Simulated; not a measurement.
C3H9N (SMILES CCCN)

```xyz
13

C    -1.0809    1.2270   -0.5609
C    -0.4234    0.2236    0.3708
C     0.7221   -0.5322   -0.2901
N     1.4049   -1.5124    0.5359
H    -1.4909    0.7326   -1.4462
H    -1.8989    1.7583   -0.0698
H    -0.3608    1.9740   -0.9068
H    -1.1676   -0.4992    0.7266
H    -0.0435    0.7356    1.2631
H     0.3483   -1.0448   -1.1837
H     1.4684    0.1856   -0.6494
H     0.7508   -2.2132    0.8642
H     1.7920   -1.0695    1.3609
```

Geometry: PBE0-D4/def2-TZVP.

Computed with RKS PBE0-D4/def2-TZVPP.

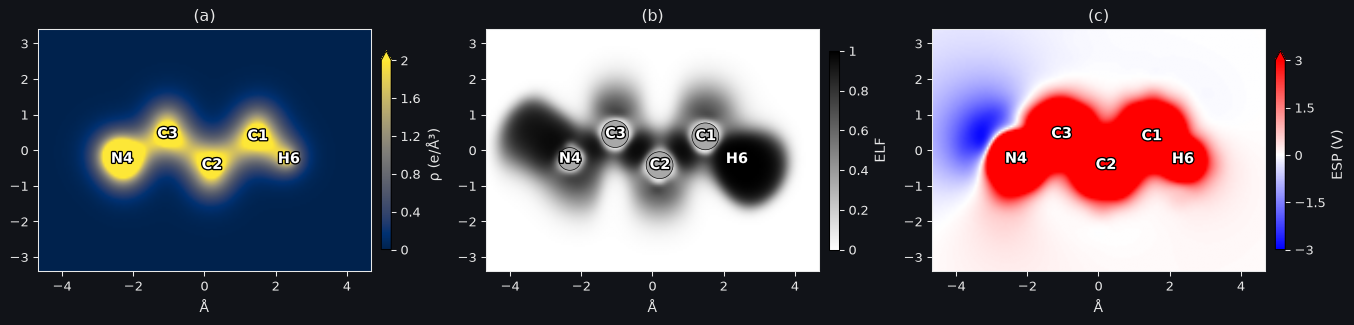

Figure 1. (a) total electron density; (b) ELF; (c) molecular electrostatic potential on the plane of atoms C2, C1 and H6. Grey discs cover the atomic cores in the ELF map.

Describe what can be read from this map.

Answer.
- The section cuts through C, N and H sites.
- C–N (1.45 Å): the density is about 1.9 e/Å³ at the midpoint; the ELF peaks at about 0.90 between the atoms; a covalent bond.
- C–C (1.52 Å): ρ is about 1.7 e/Å³ halfway; the ELF peaks at about 0.95 between the atoms: a covalent bond.
- C–H (1.09 Å): ρ at the midpoint is about 2 e/Å³; the ELF climbs to about 1 towards the hydrogen, as it does in any bond to H: a covalent bond by its length.
- The ELF also peaks beside N4, away from the bonds: lone-pair regions.
- In this plane, outside the dense part of the molecule, the potential is most negative (−2.9 V) near N4.

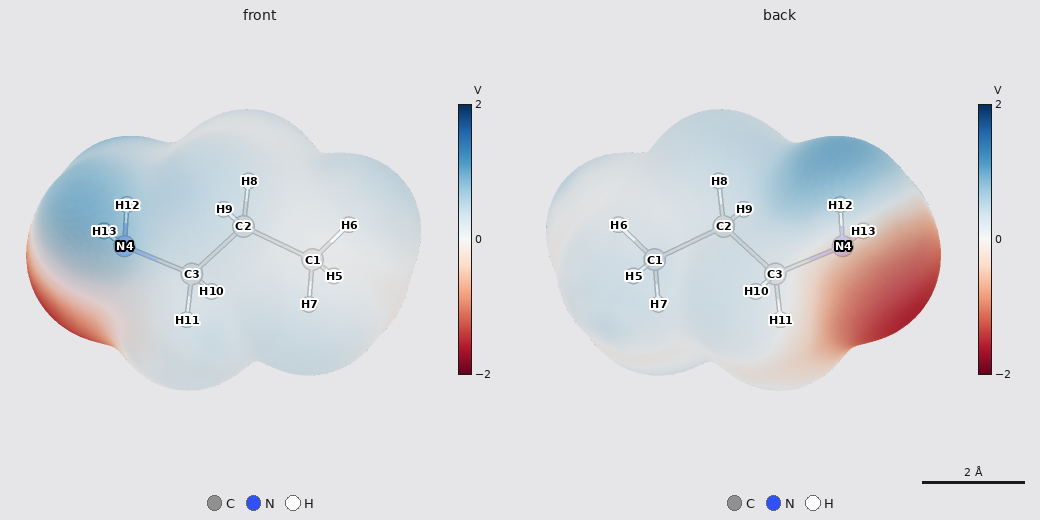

Figure 2. The molecular electrostatic potential painted on the density surface at 0.001 e/bohr³, seen from the front and from behind; red is negative and blue positive.

Where is the surface potential most negative and most positive?

Answer. The most negative region (about −1.6 V, or −37 kcal/mol for a unit charge) lies over N4, the most positive (about +1.0 V, or +23 kcal/mol for a unit charge) over H12 and H13. N4 is a likely acceptor of a hydrogen bond.

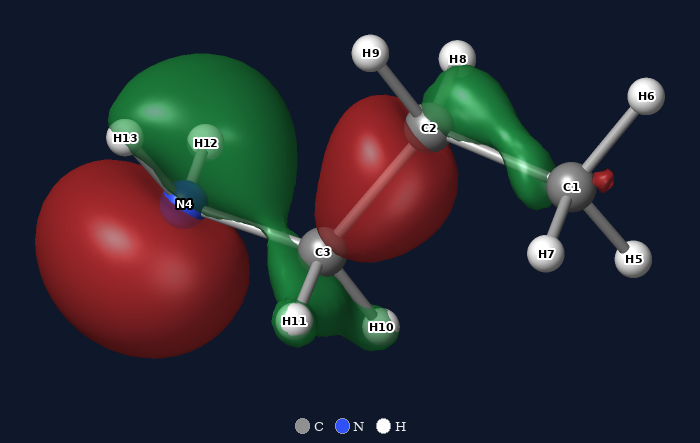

Figure 3. The HOMO at ±0.15 Å⁻³ᐟ² (green and red are the two phases), seen at a tilt.

Describe this orbital and give its energy.

Answer. Its weight (Hirshfeld) is mainly on N4 (about 65 %), C3 (about 10 %) and C2 (about 10 %). Its energy is −6.77 eV.

Time and hardware: the PBE0-D4/def2-TZVPP single point behind this (13 atoms in its input) needed 1.9 s of wall time on 4 threads of Arm Neoverse V2. Command: `dft run in.yaml --threads 4 --pin off --events-out ev --progress --plain --max-ram 10444MiB`. The host was shared, so the time is rough. The program was a development build.
